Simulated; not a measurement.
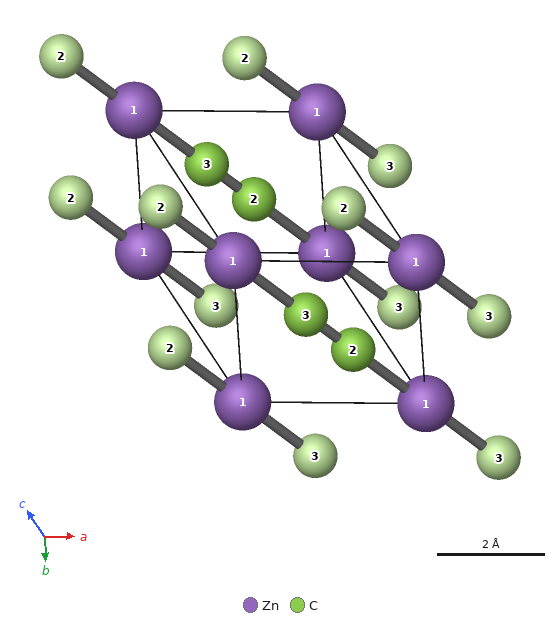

Figure 1. The input geometry (ball-and-stick view of the cell of the calculation, seen at an oblique angle; neighbours outside the cell are drawn fainter; atoms are numbered from 1 in the order of the input). Near neighbours in the crystal (not all of them lie inside the picture): Zn has 2 C at 1.91 Å; C has 1 C at 1.24 Å and 1 Zn at 1.91 Å.

## Run report: ZnC₂, phonon calculation

System: ZnC₂ (I4/mmm, 3 atoms in the cell).
Method: DFT PBEsol, scalar-relativistic, plane waves, PAW, no spin polarisation.

It belongs to a series of runs on one base structure; here: zone-centre phonons at 32 GPa. Figures and captions count atoms from 1; the log counts them from 0 in places.

### Input
```yaml
crystal:
  lattice:
    - [-1.6498974892, 1.6498974892, 2.5349825372]
    - [1.6498974892, -1.6498974892, 2.5349825372]
    - [1.6498974892, 1.6498974892, -2.5349825372]
  atoms:
    - { symbol: Zn, position: [0.0, 0.0, 0.0] }
    - { symbol: C, position: [0.6226438793, 0.6226438793, 0.0] }
    - { symbol: C, position: [0.3773561207, 0.3773561207, 0.0] }
basis:
  ecutwfc: 420
kpoints:
  mp_grid: { grid: [8, 8, 8] }
hamiltonian:
  xc: pbesol
scf:
  occupations: { method: fixed }
output:
  eigenvalues: true
phonons:
  method: dfpt
  dielectric: true
  rigid_motions: translations
  eigenvectors: true
```

Run on 1 thread of an x86-64 CPU, shared host.

### Log
```
Engine: dft, x86_64-unknown-linux-gnu
Pseudopotentials: kind: paw
Pseudopotential: Zn, paw, valence charge 12, recommended cutoff 420 eV (normal), Zn.paw
Pseudopotential: C, paw, valence charge 4, recommended cutoff 420 eV (normal), C.paw
Functional definition: PBEsol
  exchange = pbesol_x
  correlation = pbesol_c
Crystal: 3 atoms, lattice volume = 27.603 Å³
Basis set: ecut = 420 eV, 549 PW (Γ), exchange–correlation on 48×48×48 points (8 copies of the dense FFT grid, shifted against one another)
Bands: 14, of which v1, the nominal top of the filled ones, is band 10 counted from 1 (9 counted from 0)
Symmetry: 16 space group operations
k-points: 150 of 512 (irreducible under 2 space group operations, time reversal used)
Non-local potential: Zn, projectors of the file, l = 0: 2, l = 1: 2, l = 2: 3, l = 3: 1
Non-local potential: C, projectors of the file, l = 0: 2, l = 1: 2, l = 2: 1
PAW form: soft (Blöchl's): semilocal exchange-correlation on the pseudo side does not see the compensation charge
PAW frozen core: Zn, regenerated for the run's functional, and the local potential with it (the file was generated under x = pbe(κ = 0.804, μ = 0.2195149727645171), c = pbe(β = 0.06672455060314922))
PAW frozen core: C, regenerated for the run's functional, and the local potential with it (the file was generated under x = pbe(κ = 0.804, μ = 0.2195149727645171), c = pbe(β = 0.06672455060314922))
PAW one-centre angular grid: Zn, 590 points (default); XC on 64 Gauss nodes
PAW one-centre angular grid: C, 110 points (default); XC on 64 Gauss nodes
Initial density: superposition of atomic densities (neutral atoms: chi_scale 0, normalization atom), corrected by the library's trained network
Initial wavefunctions: pseudopotential atomic-orbital guess
Functional: x = pbesol(κ = 0.804, μ = 0.12345679012345678), c = pbesol(β = 0.046)
SCF iter   1: F=—  HF=-3770.471028 eV  |F-HF|=—  |Δ(HF+E_count)|=         —  Δρ=5.81e-3  dr2=3.71e-3  ethr=1.77e-3  ⟨swp⟩=4.6  Hψ=9733  notcnv=0  defer=211
preconditioner: auto → none  [insulator: Δε(μ)=0.728 eV  Ē_g=12.601 eV  n_scr=10 (ndim 8)  ℏωp=31.6 eV  f_vac=0.000  ε∞_Penn≈7.3]
SCF iter   2: F=—  HF=-3770.471383 eV  |F-HF|=—  |Δ(HF+E_count)|=   3.56e-4  Δρ=2.02e-3  dr2=6.78e-4  ethr=1.85e-5  ⟨swp⟩=2.0  Hψ=4881  notcnv=0  defer=298
SCF iter   3: F=—  HF=-3770.471550 eV  |F-HF|=—  |Δ(HF+E_count)|=   1.66e-4  Δρ=1.83e-3  dr2=4.29e-4  ethr=3.39e-6  ⟨swp⟩=2.0  Hψ=3729  notcnv=0  defer=295
SCF iter   4: F=—  HF=-3770.471487 eV  |F-HF|=—  |Δ(HF+E_count)|=   6.23e-5  Δρ=1.56e-4  dr2=3.03e-6  ethr=2.14e-6  ⟨swp⟩=2.0  Hψ=3644  notcnv=0  defer=263
SCF iter   5: F=—  HF=-3770.471490 eV  |F-HF|=—  |Δ(HF+E_count)|=   2.59e-6  Δρ=5.20e-5  dr2=3.88e-7  ethr=1.52e-8  ⟨swp⟩=2.0  Hψ=3463  notcnv=0
SCF iter   6: F=—  HF=-3770.471489 eV  |F-HF|=—  |Δ(HF+E_count)|=   6.75e-7  Δρ=4.50e-6  dr2=2.14e-9  ethr=1.94e-9  ⟨swp⟩=2.6  Hψ=3542  notcnv=0
SCF iter   7: F=-3770.471489 eV  HF=-3770.471489 eV  |F-HF|=3.41e-11  |Δ(HF+E_count)|=  5.75e-10  Δρ=9.71e-7  dr2=9.24e-11  ethr=1.00e-12  ⟨swp⟩=5.9  Hψ=13293  notcnv=0
SCF 1 converged in 7 iterations: F = -3770.471489 eV  dr2 = 9.24e-11
  greatest PAW one-centre occupation: 0.991 electrons in one spin orbital (limit 2), on the Zn atom at site 0 (counted from 0), in its partial waves of l = 2
NSCF: frozen V_eff on 97 k-points
DFPT response loops at Γ: preconditioner auto → none (the input reference at scf.mixing.eps_inf says where Resta's filter doesn't serve); β = 0.50; Broyden in place of MSR1
── the response to a field inside a basis, on 8×8×8 k-points: an SCF that follows is theirs, and a resumed run solves both again ──
Bands: 11, of which v1, the nominal top of the filled ones, is band 10 counted from 1 (9 counted from 0)
k-points: 56 of 512
Initial density: handed on by an earlier stage of this run
Initial wavefunctions: pseudopotential atomic-orbital guess (no wavefunctions were taken with the density)
Eigensolver: Dense (56 Hₖ)
SCF iter   1: F=—  HF=-3770.473553 eV  |F-HF|=—  |Δ(HF+E_count)|=         —  Δρ=4.21e-4  dr2=1.01e-5  ethr=1.00e-1
preconditioner: auto → none  [insulator: Δε(μ)=0.872 eV  Ē_g=9.929 eV  n_scr=10 (ndim 8)  ℏωp=31.6 eV  f_vac=0.000  ε∞_Penn≈11.1]
SCF iter   2: F=—  HF=-3770.473555 eV  |F-HF|=—  |Δ(HF+E_count)|=   2.39e-6  Δρ=3.21e-4  dr2=1.07e-5  ethr=5.03e-8
SCF iter   3: F=—  HF=-3770.473558 eV  |F-HF|=—  |Δ(HF+E_count)|=   2.96e-6  Δρ=1.42e-4  dr2=3.69e-6  ethr=5.03e-8
SCF iter   4: F=-3770.473556 eV  HF=-3770.473556 eV  |F-HF|=6.32e-9  |Δ(HF+E_count)|=   2.26e-6  Δρ=1.35e-5  dr2=1.35e-8  ethr=1.85e-8
SCF 1 converged in 4 iterations: F = -3770.473556 eV  dr2 = 1.35e-8
DFPT response loops at Γ: mixed as the last ones told, above
SCF converged after 7 iterations
Free energy (F): -3770.471489 eV
Harris-Foulkes:  -3770.471489 eV  (|F-HF|=3.41e-11)
Internal energy: -3770.471489 eV  (E = F + TS)
E sigma→0 (E₀):  -3770.471489 eV
Fermi energy:    10.748268 eV
--- Per-component energies (eV) ---
  E_band       = 75.354653
  E_kinetic    = 311.765001
  E_local      = -1754.821657  (includes V_loc(G=0)·N_el)
  E_nonlocal   = 673.194505
  E_hartree    = 712.608213
  E_xc         = -232.315653
  E_vxc        = -172.705645  (∫ρ·V_xc dr)
  E_paw        = -1980.311626  (= ΣΔE_a)
  E_vpaw       = -407.293724  (= ΣTr[D̂ρ^β])
  E_aug_tail   = -0.000345  (compensation charges beyond the density's cutoff)
  E_ewald      = -1501.429484
  E_core_change = 0.839556  (= ΣΔE_core)
  E_smearing   = -0.000000  (= −TS)
  E_closure    = 0.000000  (closes the sum)
  Σ components = -3770.471489   (vs F -3770.471489, Δ=0.00e0)
--- Band table (eV; the first three rows and the last of 150) ---
  k-point 0: bands = ["-6.1475", "2.1598", "3.5971", "3.5971", "3.7424", "3.8828", "5.8016", "7.3867", "8.4680", "8.4680", "13.8356", "13.8356", "19.0841", "20.3121"]
  k-point 1: bands = ["-5.8966", "2.2066", "3.5378", "3.5846", "3.6590", "3.7607", "5.1444", "6.9352", "8.2791", "9.3304", "13.3012", "14.4160", "19.3151", "19.9032"]
  k-point 2: bands = ["-5.2521", "2.2416", "3.1368", "3.3906", "3.6058", "3.8448", "4.7479", "5.9750", "7.7473", "9.4813", "12.3672", "15.7813", "17.4177", "20.2064"]
  k-point 149: bands = ["-4.3583", "0.9235", "3.2052", "3.5470", "3.9754", "4.0787", "4.0787", "5.8340", "5.8340", "8.7279", "14.3476", "17.2493", "17.9183", "17.9183"]
--- Phonons (Γ-DFPT): 4 representative perturbations + reference, on 150 of 512 k-points (Σ response iterations 14) ---
  k mesh reduced under 2 symmetry operations, with k and −k counted as one. Each operation leaves every solved perturbation unchanged. A smaller set is not considered because the run solves the response to a homogeneous field
  ASR residual: 2.253e-4 → 0.000e0 eV/Å²; symmetrization residual: 7.111e-6 eV/Å²
  ASR residual per site (eV/Å²): 2.25e-4 2.00e-4 2.00e-4
  Γ frequencies (cm⁻¹): -185.09 -185.09 0.00 0.00 0.00 403.40 403.40 596.86 1998.74
  ε∞ (high-frequency dielectric tensor):
        6.763926    -0.000000     0.000000
       -0.000000     6.763926     0.000000
        0.000000     0.000000     8.357634
  softest optical mode at Γ: -185.09 cm⁻¹; the repairs (sum rule, projections) moved no ω² at Γ by more than (2.44 cm⁻¹)²
  Born effective charges Z* (e; rows j = field, columns β = displacement):
    site 0:
         2.73161    0.00000   -0.00000
        -0.00000    2.73161    0.00000
         0.00000   -0.00000    1.34383
    site 1:
        -1.36580   -0.00000    0.00000
         0.00000   -1.36580    0.00000
        -0.00000    0.00000   -0.67191
    site 2:
        -1.36580   -0.00000    0.00000
        -0.00000   -1.36580   -0.00000
         0.00000   -0.00000   -0.67191
  Z* charge neutrality: 1.024e-3 e pre-enforcement
  solved inside a basis spanned on kpoints, on 8×8×8 k-points, its susceptibility summed on 10×10×12: ε∞ is read to err by 2.5e-2, Z* by 1.3e-2 e (field_mesh: kpoints solves on kpoints); Z* is corrected for what the basis lacks
  optical modes at Γ without the LO–TO term, one row a degenerate level:
      ω (cm⁻¹)  modes    IR ((D/Å)²/amu)
       -185.09      2            19.5984
        403.40      2             0.0000
        596.86      1             2.3716
       1998.74      1             0.0000
  optical modes at Γ + LO–TO along q̂ = [1.0000, 0.0000, 0.0000]:
      ω (cm⁻¹)  modes    IR ((D/Å)²/amu)
       -185.09      1             9.7992
        278.72      1             9.7992
        403.40      2             0.0000
        596.86      1             2.3716
       1998.74      1             0.0000
  optical modes at Γ + LO–TO along q̂ = [0.0000, 1.0000, 0.0000]:
      ω (cm⁻¹)  modes    IR ((D/Å)²/amu)
       -185.09      1             9.7992
        278.72      1             9.7992
        403.40      2             0.0000
        596.86      1             2.3716
       1998.74      1             0.0000
  optical modes at Γ + LO–TO along q̂ = [0.0000, 0.0000, 1.0000]:
      ω (cm⁻¹)  modes    IR ((D/Å)²/amu)
       -185.09      2            19.5984
        403.40      2             0.0000
        614.95      1             2.3716
       1998.74      1             0.0000
```

### File optical_modes.tsv
```
# format = dft-optical-modes/1
# cell_volume_ang3 = 2.760252974390315e1
# eps_inf = 6.7639259409494175e0 -1.3877787807814457e-17 0e0 -1.3877787807814457e-17 6.763925940949415e0 8.326672684688674e-17 0e0 8.326672684688674e-17 8.35763383123775e0
# One row of degenerate optical modes each, rigid motions of the cell and of its bodies left out; wavenumber_inv_cm is that of the modes' mean omega^2, negative where that is. nan stands for what is not given.
# A row whose q is 0 0 0 is without the LO-TO term; the others hold that term of the approach to the zone centre along q, a Cartesian unit vector.
# oscillator_strength: the sum of Re conj(p) p^T over the row's modes, p that of Z* e/sqrt(mass) over the atoms, about the cell's centre of mass, e the mode's unit eigenvector; ir_intensity: its trace, 23.0708 in its unit to 1 in that of the other. The rows at q 0 0 0 hold the undamped dielectric function at nu cm^-1, of a cell of V A^3: eps_inf + (4.92064e7/V) sum oscillator_strength/(nu_row |nu_row| - nu^2). That is of the vibrations: a cell of net charge Q e and mass M amu holds -(4.92064e7/V) Q^2/(M nu^2) besides, of its free fall, and where the turns of a body are left out the sum lacks their strength.
# q_x	q_y	q_z	wavenumber_inv_cm	degeneracy	ir_intensity[(D/angstrom)^2/amu]	oscillator_strength_xx[e^2/amu]	oscillator_strength_xy[e^2/amu]	oscillator_strength_xz[e^2/amu]	oscillator_strength_yy[e^2/amu]	oscillator_strength_yz[e^2/amu]	oscillator_strength_zz[e^2/amu]
0e0	0e0	0e0	-1.850938670687785e2	2	1.9598436603760213e1	4.247459430771434e-1	-7.632783294297951e-17	1.915740492964839e-18	4.247459430771437e-1	-1.2768624593809066e-16	3.839341547386398e-32
0e0	0e0	0e0	4.034002552286804e2	2	2.206342227463141e-30	2.728010610501089e-32	-4.235553376844402e-32	-7.848405183733139e-33	6.599476916930001e-32	1.2032345540214324e-32	2.3587641941511777e-33
0e0	0e0	0e0	5.968573980406279e2	1	2.3715996360540106e0	2.8849868680642354e-35	2.7443801439316107e-33	1.7221124686552863e-18	2.6106262242571817e-31	1.6381812052287603e-16	1.0279670204141715e-1
0e0	0e0	0e0	1.9987374503144076e3	1	7.482939440746372e-32	1.680880794239757e-36	5.789709943968438e-35	-4.579289084526063e-35	1.994236673425022e-33	-1.5773132538514187e-33	1.24755357973758e-33
1e0	0e0	0e0	-1.850938670687791e2	1	9.7992183018801e0	1.6880701474910962e-34	-8.467590842597899e-18	-1.1809713958983315e-34	4.2474594307714325e-1	5.9239141170414635e-18	8.26205854065321e-35
1e0	0e0	0e0	2.7872012162354906e2	1	9.7992183018801e0	4.2474594307714325e-1	-7.633771741429315e-19	1.2012906189118464e-18	1.371984169597138e-36	-2.159026714524226e-36	3.397558410165929e-36
1e0	0e0	0e0	4.0340025522868035e2	2	2.769348192604062e-29	1.4649956065680121e-33	1.6157425391313773e-32	-7.227482839375884e-35	1.1988990960669936e-30	-2.5465137960721122e-33	6.563964259007031e-36
1e0	0e0	0e0	5.968573980406292e2	1	2.371599636054008e0	2.2224287565805113e-35	8.33285376183553e-35	-1.5114838626279932e-18	3.1243499532004504e-34	-5.6672115825356476e-18	1.0279670204141704e-1
1e0	0e0	0e0	1.9987374503144083e3	1	1.2750380254840302e-31	4.963926638977037e-38	-1.656308378167877e-35	0e0	5.5265874037059735e-33	0e0	0e0
0e0	1e0	0e0	-1.850938670687785e2	1	9.799218301880103e0	4.247459430771434e-1	6.67177585181254e-20	2.69737577822484e-19	1.0479815932872713e-38	4.236953141929366e-38	1.7129854228254761e-37
0e0	1e0	0e0	2.7872012162354895e2	1	9.799218301880106e0	3.0493363689656365e-32	1.1380655744708834e-16	-2.660881246954639e-32	4.247459430771436e-1	-9.930873404895785e-17	2.3219114435697938e-32
0e0	1e0	0e0	4.0340025522868024e2	2	2.785209545031054e-30	3.493759623078366e-32	-4.6333808630702697e-32	-2.5771651984472913e-32	6.36516965667129e-32	3.680261831550021e-32	2.213528118660396e-32
0e0	1e0	0e0	5.968573980406284e2	1	2.3715996360540106e0	2.1160034699843376e-33	-9.765920254065047e-33	-1.474849749034066e-17	4.50723260909699e-32	6.806824865887931e-17	1.0279670204141715e-1
0e0	1e0	0e0	1.9987374503144083e3	1	2.70539715424982e-31	4.261177688794379e-34	2.069708635584227e-33	-7.291123013331578e-34	1.0052840198325347e-32	-3.541391926340635e-33	1.24755357973758e-33
0e0	0e0	1e0	-1.850938670687791e2	2	1.9598436603760213e1	4.2474594307714336e-1	-8.673617379884035e-17	6.282594380175521e-19	4.2474594307714364e-1	-3.0838459659270263e-16	2.2390197169768562e-31
0e0	0e0	1e0	4.034002552286802e2	2	1.627895351094324e-29	1.1130225798691728e-31	-1.0949506719301431e-31	-1.1461090909636991e-31	2.207048987216221e-31	2.8268488856349583e-31	3.7360213255364013e-31
0e0	0e0	1e0	6.149514015902145e2	1	2.3715996360540106e0	4.554419543841667e-33	-5.024040776403316e-32	-2.163745153246793e-17	5.542086204397495e-31	2.386856058167936e-16	1.0279670204141715e-1
0e0	0e0	1e0	1.9987374503144083e3	1	1.3837566492257402e-30	3.244749454482396e-34	-4.2948251599348936e-33	9.543582814595845e-34	5.684729564844699e-32	-1.263210616506196e-32	2.8069955544095552e-33
```

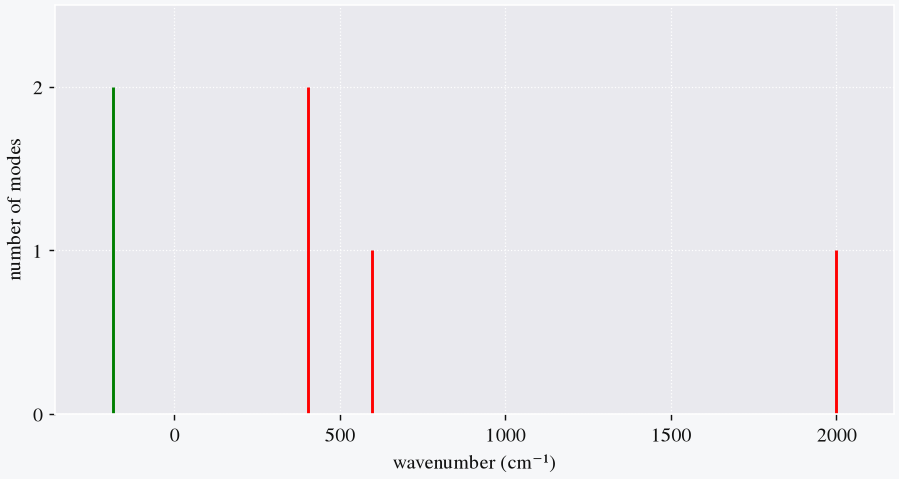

Figure 2. Optical phonons at the zone centre (no LO–TO term); neighbouring modes closer than 10 cm⁻¹ are counted in one stick, and imaginary ones are drawn at negative wavenumbers. 6 modes from 185i to 1999 cm⁻¹, 2 imaginary beyond 8i (185i, 185i cm⁻¹): the structure is unstable at the zone centre.

### Results in brief

| quantity | value |
| --- | --- |
| outcome | converged |
| space group (tolerance 0.01 Å) | I4/mmm (139) |
| electrons treated | 20 |
| free energy | −3770.4715 eV |
| Fermi energy | 10.748 eV |
| gap on the k-point mesh | 0.72 eV |
| ε∞ (xx, yy, zz) | 6.76, 6.76, 8.36 |
| Born charges (mean of the diagonal) | Zn1 (2.27 e); C2, C3 (−1.13 e) |
| wall time | 39 s |
| peak memory | 0.64 GiB |
